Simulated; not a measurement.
Run report: SrTiO₃, geometry relaxation (part 1 of 2)

- system: SrTiO₃ (10 atoms in the cell)
- method: DFT PBE, scalar-relativistic, plane waves, PAW

The structure was made by a generator, so it may or may not be a known phase. The run did not end well. Figures and captions count atoms from 1; the log counts them from 0 in places.

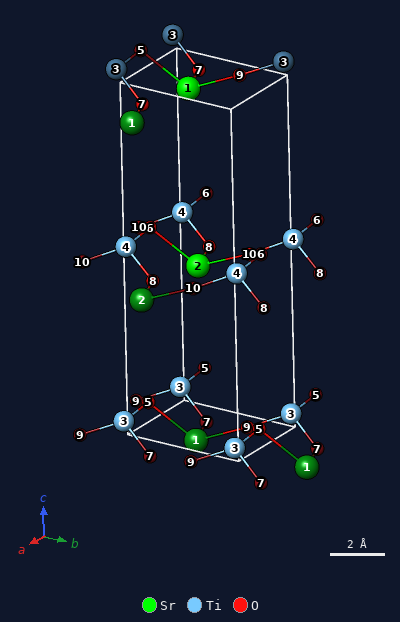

The starting structure (ball-and-stick view of the cell of the calculation, seen slightly off an axis; neighbours outside the cell are drawn fainter; atoms are numbered from 1 in the order of the input).

The input:
```yaml
crystal:
  lattice:
    - [5.4733936097, 0.0, 0.0]
    - [2.7027658892, 5.5761944995, 0.0]
    - [0.740834246, 0.4427486503, 13.6787767185]
  atoms:
    - { symbol: Sr, position: [0.409075379, 0.3122505503, 0.9493611155] }
    - { symbol: Sr, position: [0.3831529973, 0.3507146555, 0.4462488961] }
    - { symbol: Ti, position: [0.0278859967, 0.9820141691, 0.0392255544] }
    - { symbol: Ti, position: [0.0017343893, 0.0208369648, 0.5354086484] }
    - { symbol: O, position: [0.6880958374, 0.0317658275, 0.0637913039] }
    - { symbol: O, position: [0.6626103156, 0.068061057, 0.560420613] }
    - { symbol: O, position: [0.0271707074, 0.2125129997, 0.956991008] }
    - { symbol: O, position: [0.9978587843, 0.2559041374, 0.4554042763] }
    - { symbol: O, position: [0.2481034938, 0.6951905473, 0.000283641] }
    - { symbol: O, position: [0.2209787659, 0.7374157583, 0.4928649436] }
basis:
  ecutwfc: 420
kpoints:
  mp_grid: { grid: [4, 4, 2] }
hamiltonian:
  xc: pbe
scf:
  occupations: { method: gaussian, width: 0.1 }
  lower_state_search: "off"
output:
  forces: true
  stress: true
  eigenvalues: true
relax:
  adjacent_minimum: "off"
  f_tol: 0.04
  max_steps: 70
  cell: { stress_tol: 0.4 }
```

Run on 1 thread of Intel Xeon @ 2.70GHz, 189 GiB of memory available, shared host.

Launch command:
```bash
dft run input.yaml --threads 1 --pin off --max-ram 2560MiB --backend cpu --events-out ev --progress --plain --runs-dir out
```

What the program printed:
```
Engine: dft, x86_64-unknown-linux-gnu
Pseudopotentials: kind: paw
Pseudopotential: Sr, paw, valence charge 10, recommended cutoff 420 eV (normal), Sr.paw
Pseudopotential: Ti, paw, valence charge 12, recommended cutoff 420 eV (normal), Ti.paw
Pseudopotential: O, paw, valence charge 6, recommended cutoff 420 eV (normal), O.paw
Functional definition: PBE
  parameter kappa = 0.804
  parameter beta = 0.06672455060314922
  exchange = pbe_x(kappa = kappa, mu = beta*pi^2/3)
  correlation = pbe_c(beta = beta)
Crystal: 10 atoms, lattice volume = 417.486 Å³
Basis set: ecut = 420 eV, 8169 PW (Γ), exchange–correlation on 80×90×192 points (8 copies of the dense FFT grid, shifted against one another)
Bands: 50, of which v1, the nominal top of the filled ones, is band 40 counted from 1 (39 counted from 0)
Symmetry: 1 space group operations
Space group: P1 (ITA 1), of the structure as read, at distance tolerance 7.5e-5 Å
k-points: 20 of 32 (time reversal used)
Non-local potential: Sr, projectors of the file, l = 0: 3, l = 1: 2, l = 2: 2
Non-local potential: Ti, projectors of the file, l = 0: 3, l = 1: 2, l = 2: 3, l = 3: 1
Non-local potential: O, projectors of the file, l = 0: 2, l = 1: 2, l = 2: 1
PAW form: soft (Blöchl's): semilocal exchange-correlation on the pseudo side does not see the compensation charge
PAW one-centre angular grid: Sr, 110 points (default); XC on 64 Gauss nodes
PAW one-centre angular grid: Ti, 590 points (default); XC on 64 Gauss nodes
PAW one-centre angular grid: O, 110 points (default); XC on 64 Gauss nodes
Initial density: superposition of atomic densities (neutral atoms: chi_scale 0, normalization atom), corrected by the library's trained network
Initial wavefunctions: pseudopotential atomic-orbital guess
Functional: x = pbe(κ = 0.804, μ = 0.2195149727645171), c = pbe(β = 0.06672455060314922)
SCF iter   1: F=—  HF=-15501.637332 eV  |F-HF|=—  |Δ(HF+E_count)|=         —  Δρ=5.99e-3  dr2=2.04e-1  ethr=1.77e-3  ⟨swp⟩=8.2  Hψ=5043  notcnv=0
preconditioner: auto → Resta (q_TF=auto, 2.072 Å⁻¹)  ε∞=2.6  [insulator: Δε(μ)=2.556 eV  Ē_g=11.140 eV  σ=0.100 eV  W_gap=1.00  n_scr=54 (ndim 8)  ℏωp=14.1 eV  f_vac=0.530  D(μ)=0.00/eV (n_scr^D=0)  ε∞_Penn≈2.6  vacuum switching on, ρ_ref=9.0e-3 e/Å³]
SCF iter   2: F=—  HF=-15501.648580 eV  |F-HF|=—  |Δ(HF+E_count)|=   1.12e-2  Δρ=7.19e-3  dr2=2.26e-1  ethr=2.56e-4  ⟨swp⟩=3.2  Hψ=1852  notcnv=0  defer=43
SCF iter   3: F=—  HF=-15501.617227 eV  |F-HF|=—  |Δ(HF+E_count)|=   3.14e-2  Δρ=1.57e-3  dr2=1.35e-2  ethr=2.56e-4  ⟨swp⟩=2.0  Hψ=1474  notcnv=0  defer=43
SCF iter   4: F=—  HF=-15501.619714 eV  |F-HF|=—  |Δ(HF+E_count)|=   2.49e-3  Δρ=9.36e-4  dr2=4.21e-3  ethr=1.68e-5  ⟨swp⟩=2.0  Hψ=1467  notcnv=0  defer=43
SCF iter   5: F=—  HF=-15501.619302 eV  |F-HF|=—  |Δ(HF+E_count)|=   4.12e-4  Δρ=2.46e-4  dr2=3.22e-4  ethr=5.26e-6  ⟨swp⟩=2.0  Hψ=1317  notcnv=0  defer=43
SCF iter   6: F=—  HF=-15501.619347 eV  |F-HF|=—  |Δ(HF+E_count)|=   4.48e-5  Δρ=9.71e-5  dr2=3.32e-5  ethr=4.03e-7  ⟨swp⟩=2.0  Hψ=1317  notcnv=0  defer=43
SCF iter   7: F=—  HF=-15501.619416 eV  |F-HF|=—  |Δ(HF+E_count)|=   6.83e-5  Δρ=3.79e-5  dr2=5.29e-6  ethr=4.15e-8  ⟨swp⟩=2.0  Hψ=1354  notcnv=0  defer=43
SCF iter   8: F=—  HF=-15501.619418 eV  |F-HF|=—  |Δ(HF+E_count)|=   2.59e-6  Δρ=2.47e-5  dr2=2.83e-6  ethr=6.62e-9  ⟨swp⟩=2.0  Hψ=1328  notcnv=0  defer=43
SCF iter   9: F=—  HF=-15501.619418 eV  |F-HF|=—  |Δ(HF+E_count)|=   2.67e-7  Δρ=7.67e-6  dr2=2.75e-7  ethr=3.54e-9  ⟨swp⟩=2.0  Hψ=1317  notcnv=0  defer=43
SCF iter  10: F=—  HF=-15501.619418 eV  |F-HF|=—  |Δ(HF+E_count)|=   1.05e-7  Δρ=5.85e-6  dr2=1.62e-7  ethr=1.25e-10  ⟨swp⟩=15.1  Hψ=5046  notcnv=0
SCF iter  11: F=-15501.619418 eV  HF=-15501.619418 eV  |F-HF|=5.48e-10  |Δ(HF+E_count)|=   1.39e-8  Δρ=1.93e-6  dr2=1.75e-8  ethr=1.25e-10  ⟨swp⟩=4.7  Hψ=3059  notcnv=0
SCF 1 converged in 11 iterations: F = -15501.619418 eV  dr2 = 1.75e-8
  greatest PAW one-centre occupation: 0.999 electrons in one spin orbital (limit 2), on the Ti atom at site 3 (counted from 0), in its partial waves of l = 0
relax step   1: F+E_penalty+E_count = -15501.61941795 eV  Δ(F+E_penalty+E_count) = +0.000e0 eV  max|allowed force component| = 9.852e-2 eV/Å  Δτ_max = 0.0000 Å  P = -0.439 GPa  Ω = 417.486 Å³  (11 SCF iters, dr2 threshold 1.00e-7 eV, accepted)
Crystal: 10 atoms, lattice volume = 403.242 Å³
Basis set: ecut = 420 eV, 7895 PW (Γ), exchange–correlation on 80×90×192 points (8 copies of the dense FFT grid, shifted against one another)
Initial density: handed on by an earlier stage of this run
Initial wavefunctions: those handed on with the density
iter 1 solved again at ethr=3.16e-4 eV; its pass at ethr=3.10e-3 eV (dr2=2.53e-1 eV) is discarded
SCF iter   1: F=—  HF=-15501.998440 eV  |F-HF|=—  |Δ(HF+E_count)|=         —  Δρ=7.35e-3  dr2=2.52e-1  ethr=3.16e-4  ⟨swp⟩=1.0  Hψ=5711  notcnv=0
preconditioner: auto → Resta (q_TF=auto, 2.084 Å⁻¹)  ε∞=2.6  [insulator: Δε(μ)=2.646 eV  Ē_g=11.160 eV  σ=0.100 eV  W_gap=1.00  n_scr=56 (ndim 8)  ℏωp=14.3 eV  f_vac=0.520  D(μ)=0.00/eV (n_scr^D=0)  ε∞_Penn≈2.6  vacuum switching on, ρ_ref=9.0e-3 e/Å³]
SCF iter   2: F=—  HF=-15501.968867 eV  |F-HF|=—  |Δ(HF+E_count)|=   2.96e-2  Δρ=6.41e-3  dr2=1.82e-1  ethr=3.15e-4  ⟨swp⟩=2.8  Hψ=1582  notcnv=0
SCF iter   3: F=—  HF=-15501.948889 eV  |F-HF|=—  |Δ(HF+E_count)|=   2.00e-2  Δρ=3.21e-3  dr2=5.29e-2  ethr=2.27e-4  ⟨swp⟩=2.8  Hψ=1583  notcnv=0
SCF iter   4: F=—  HF=-15501.942572 eV  |F-HF|=—  |Δ(HF+E_count)|=   6.32e-3  Δρ=1.46e-3  dr2=1.02e-2  ethr=6.62e-5  ⟨swp⟩=1.9  Hψ=1068  notcnv=0
SCF iter   5: F=—  HF=-15501.941311 eV  |F-HF|=—  |Δ(HF+E_count)|=   1.26e-3  Δρ=4.98e-4  dr2=1.17e-3  ethr=1.28e-5  ⟨swp⟩=2.0  Hψ=1364  notcnv=0
SCF iter   6: F=—  HF=-15501.941252 eV  |F-HF|=—  |Δ(HF+E_count)|=   5.97e-5  Δρ=1.09e-4  dr2=4.60e-5  ethr=1.46e-6  ⟨swp⟩=2.0  Hψ=1354  notcnv=0
SCF iter   7: F=—  HF=-15501.941402 eV  |F-HF|=—  |Δ(HF+E_count)|=   1.50e-4  Δρ=4.55e-5  dr2=4.95e-6  ethr=5.75e-8  ⟨swp⟩=2.0  Hψ=1382  notcnv=0
SCF iter   8: F=—  HF=-15501.941407 eV  |F-HF|=—  |Δ(HF+E_count)|=   4.99e-6  Δρ=4.77e-5  dr2=1.12e-5  ethr=1.25e-9  ⟨swp⟩=11.0  Hψ=5414  notcnv=0  recentre
SCF iter   9: F=-15501.941405 eV  HF=-15501.941405 eV  |F-HF|=1.67e-8  |Δ(HF+E_count)|=   1.58e-6  Δρ=6.02e-6  dr2=1.37e-7  ethr=1.25e-9  ⟨swp⟩=5.0  Hψ=4295  notcnv=0
SCF 2 converged in 9 iterations: F = -15501.941405 eV  dr2 = 1.37e-7
relax step   2: F+E_penalty+E_count = -15501.94140512 eV  Δ(F+E_penalty+E_count) = -3.220e-1 eV  max|allowed force component| = 3.192e-1 eV/Å  Δτ_max = 0.1070 Å  P = -0.291 GPa  Ω = 403.242 Å³  energy of the carried Pulay correction = +1.519e-2 eV  (9 SCF iters, dr2 threshold 1.00e-6 eV, accepted)
Crystal: 10 atoms, lattice volume = 386.720 Å³
Basis set: ecut = 420 eV, 7591 PW (Γ), exchange–correlation on 80×90×192 points (8 copies of the dense FFT grid, shifted against one another)
iter 1 solved again at ethr=2.56e-4 eV; its pass at ethr=3.10e-3 eV (dr2=2.05e-1 eV) is discarded
SCF iter   1: F=—  HF=-15502.397777 eV  |F-HF|=—  |Δ(HF+E_count)|=         —  Δρ=6.92e-3  dr2=2.05e-1  ethr=2.56e-4  ⟨swp⟩=1.2  Hψ=5895  notcnv=0
preconditioner: auto → Resta (q_TF=auto, 2.098 Å⁻¹)  ε∞=2.7  [insulator: Δε(μ)=2.791 eV  Ē_g=11.212 eV  σ=0.100 eV  W_gap=1.00  n_scr=56 (ndim 8)  ℏωp=14.6 eV  f_vac=0.509  D(μ)=0.00/eV (n_scr^D=0)  ε∞_Penn≈2.7]
SCF iter   2: F=—  HF=-15502.379388 eV  |F-HF|=—  |Δ(HF+E_count)|=   1.84e-2  Δρ=6.13e-3  dr2=1.59e-1  ethr=2.56e-4  ⟨swp⟩=3.4  Hψ=1686  notcnv=0
SCF iter   3: F=—  HF=-15502.361443 eV  |F-HF|=—  |Δ(HF+E_count)|=   1.79e-2  Δρ=2.73e-3  dr2=3.52e-2  ethr=1.98e-4  ⟨swp⟩=3.0  Hψ=1591  notcnv=0
SCF iter   4: F=—  HF=-15502.358029 eV  |F-HF|=—  |Δ(HF+E_count)|=   3.41e-3  Δρ=1.02e-3  dr2=5.27e-3  ethr=4.39e-5  ⟨swp⟩=1.9  Hψ=1117  notcnv=0
SCF iter   5: F=—  HF=-15502.357973 eV  |F-HF|=—  |Δ(HF+E_count)|=   5.58e-5  Δρ=4.65e-4  dr2=1.03e-3  ethr=6.59e-6  ⟨swp⟩=2.0  Hψ=1360  notcnv=0
SCF iter   6: F=—  HF=-15502.357960 eV  |F-HF|=—  |Δ(HF+E_count)|=   1.36e-5  Δρ=1.14e-4  dr2=8.59e-5  ethr=1.29e-6  ⟨swp⟩=2.0  Hψ=1352  notcnv=0
SCF iter   7: F=—  HF=-15502.358052 eV  |F-HF|=—  |Δ(HF+E_count)|=   9.26e-5  Δρ=5.33e-5  dr2=1.58e-5  ethr=1.07e-7  ⟨swp⟩=2.4  Hψ=1384  notcnv=0
SCF iter   8: F=—  HF=-15502.358056 eV  |F-HF|=—  |Δ(HF+E_count)|=   3.96e-6  Δρ=3.70e-5  dr2=6.63e-6  ethr=1.97e-8  ⟨swp⟩=2.0  Hψ=1352  notcnv=0
SCF iter   9: F=—  HF=-15502.358056 eV  |F-HF|=—  |Δ(HF+E_count)|=   7.91e-7  Δρ=1.79e-5  dr2=1.53e-6  ethr=8.29e-9  ⟨swp⟩=2.0  Hψ=1352  notcnv=0
SCF iter  10: F=-15502.358055 eV  HF=-15502.358055 eV  |F-HF|=5.24e-8  |Δ(HF+E_count)|=   8.91e-8  Δρ=6.12e-6  dr2=1.89e-7  ethr=1.25e-9  ⟨swp⟩=8.9  Hψ=4460  notcnv=0
SCF 3 converged in 10 iterations: F = -15502.358055 eV  dr2 = 1.89e-7
relax step   3: F+E_penalty+E_count = -15502.35805544 eV  Δ(F+E_penalty+E_count) = -4.167e-1 eV  max|allowed force component| = 4.932e-1 eV/Å  Δτ_max = 0.0760 Å  P = -0.437 GPa  Ω = 386.720 Å³  energy of the carried Pulay correction = +3.350e-2 eV  (10 SCF iters, dr2 threshold 1.00e-6 eV, accepted)
Crystal: 10 atoms, lattice volume = 368.813 Å³
Basis set: ecut = 420 eV, 7231 PW (Γ), exchange–correlation on 80×90×192 points (8 copies of the dense FFT grid, shifted against one another)
iter 1 solved again at ethr=3.41e-4 eV; its pass at ethr=3.10e-3 eV (dr2=2.73e-1 eV) is discarded
SCF iter   1: F=—  HF=-15502.869631 eV  |F-HF|=—  |Δ(HF+E_count)|=         —  Δρ=8.05e-3  dr2=2.73e-1  ethr=3.41e-4  ⟨swp⟩=1.1  Hψ=5836  notcnv=0
```

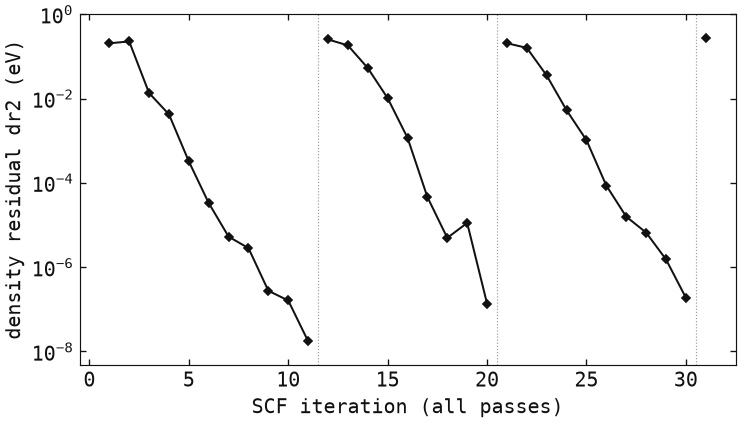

Convergence of the self-consistent field: density residual dr2 against the SCF iteration. Dotted lines part the SCF passes that the log prints in full.

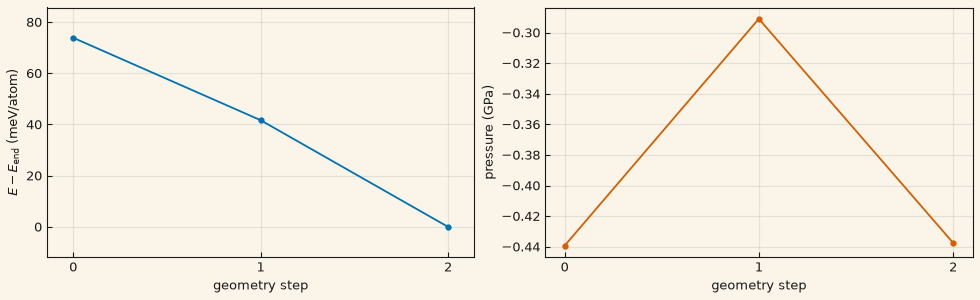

Progress of the relaxation, step by step (the first geometry is step 0 here and step 1 in the log).

Time and hardware: the PBE cell relaxation behind this (10 atoms in its input) was stopped at its time limit after 2.5 min of wall time on one thread of Intel Xeon at 2.7 GHz. The machine was shared, and the program was a development build.
